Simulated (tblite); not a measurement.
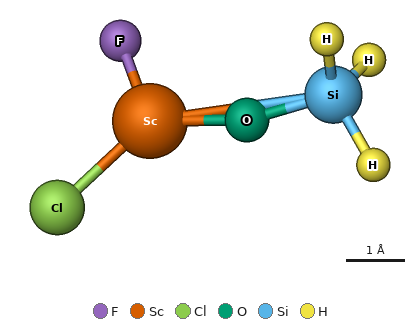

The structure (ball-and-stick view, seen at a tilt). Sticks mark near contacts.

## Run report: ScSiH$_{3}$ClOF, single-point calculation

- system: ScSiH$_{3}$ClOF
- method: GFN2-xTB, R-SCC (tblite 0.8.0)

The geometry comes from this level: GFN2-xTB.

### Input file (xtb_job.py)
```python
import json
import numpy as np
from ase.io import read
from tblite.ase import TBLite
from ase.units import kJ, mol as mol_
from ase.units import Debye

atoms = read("input.xyz")
start = atoms.get_positions()

atoms.calc = TBLite(method="GFN2-xTB", charge=0, accuracy=0.01)
print(f"E: {atoms.get_potential_energy() / (kJ / mol_):.6f} kJ/mol")
print(f"Dipole: {np.linalg.norm(atoms.get_dipole_moment()) / Debye:.4f} D")
for a, q in zip(atoms, atoms.get_charges()):
    print(f"{a.symbol}{a.index + 1} {q:+.4f}")
json.dump(dict(energy=atoms.get_potential_energy(), forces=atoms.get_forces().tolist(), dipole=atoms.get_dipole_moment().tolist(), charges=atoms.get_charges().tolist(),
               symbols=atoms.get_chemical_symbols(), start=start.tolist(), final=atoms.positions.tolist()), open("results.json", "w"))
```

### File input.xyz
```
8

F      1.405680    -0.541830     2.506200
Sc     1.273830    -1.007490     0.798640
Cl     2.710260    -2.622070     0.307830
O      0.041040    -0.134190    -0.233880
Si    -1.125500     0.875190    -0.741000
H     -2.160280     0.918730     0.308640
H     -1.643620     0.316890    -1.998960
H     -0.501410     2.194770    -0.947480
```

Hardware: 1 thread of Arm Neoverse V1, 24 GiB of memory available, shared host.

Run as:
```bash
python xtb_job.py
```

### Log
```
------------------------------------------------------------
  cycle        total energy    energy error   density error
------------------------------------------------------------
      1     -17.49224319186  -1.7563308E+01   5.0504749E-01
      2     -17.84649370387  -3.5425051E-01   3.2184029E-01
      3     -17.84806312038  -1.5694165E-03   1.6512117E-01
      4     -17.85669415138  -8.6310310E-03   4.3968423E-02
      5     -17.86243096978  -5.7368184E-03   3.3338436E-02
      6     -17.86206955121   3.6141858E-04   1.7666620E-02
      7     -17.86235308421  -2.8353300E-04   1.1721486E-02
      8     -17.86271214402  -3.5905981E-04   2.3270725E-03
      9     -17.86271752702  -5.3830006E-06   8.5375196E-04
     10     -17.86271926513  -1.7381109E-06   7.7430900E-04
     11     -17.86271952363  -2.5849864E-07   4.3141753E-04
     12     -17.86271973805  -2.1442163E-07   3.7738448E-04
     13     -17.86272012087  -3.8281607E-07   9.0520951E-05
     14     -17.86272013918  -1.8315138E-08   2.0022249E-05
     15     -17.86272014007  -8.8694918E-10   7.9438118E-06
     16     -17.86272014024  -1.6986235E-10   2.9882468E-06
     17     -17.86272014022   1.3354651E-11   4.8907858E-06
     18     -17.86272014025  -2.9533709E-11   1.1343265E-06
     19     -17.86272014026  -1.5596413E-12   1.6480015E-07
------------------------------------------------------------

 total:                                   0.007 sec
E: -46898.565275 kJ/mol
Dipole: 2.4838 D
F1 -0.4334
Sc2 +1.0013
Cl3 -0.3225
O4 -0.5564
Si5 +0.5114
H6 -0.0657
H7 -0.0659
H8 -0.0688
```

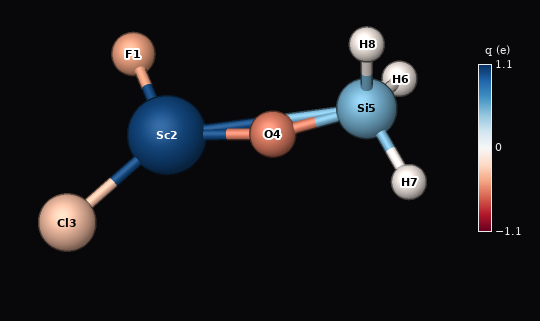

Mulliken charges, as the colour of each atom (ball-and-stick view, seen at a tilt; atoms are numbered from 1 in the order of the input). By element: F −0.43, Sc +1.00, Cl −0.32, O −0.56, Si +0.51 and H −0.07 e.

### Results in brief

```csv
quantity,value
outcome,converged
total energy,−17.862720 hartree
largest force,0.036 eV/Å
dipole moment,2.48 D
wall time,0.64 s
peak memory,0.089 GiB
```

### Notes

Settings chosen away from the usual ones: accuracy.
